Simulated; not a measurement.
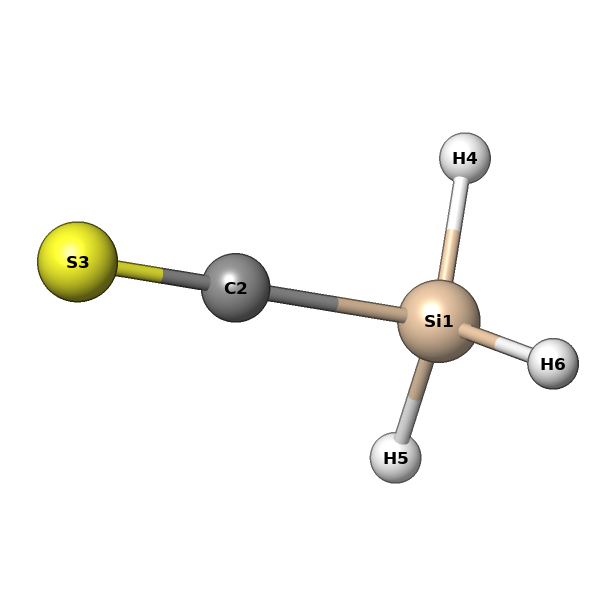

Numbered structure. The species has charge +1 and is a spin singlet. The computed structure is the end point of a PBE0-D4/def2-TZVP optimisation. No frequency run is at hand to confirm it as a minimum.

Give these bond angles: C2–Si1–H4, H4–Si1–H5, Si1–C2–S3.

| angle | degrees |
| --- | --- |
| C2–Si1–H4 | 101.9 |
| H4–Si1–H5 | 115.9 |
| Si1–C2–S3 | 180.0 |

The PBE0-D4/def2-TZVP run behind this (6 atoms in its input) took 8 s on 2 threads of Arm Neoverse V2. The host was shared, and the program was a development build.
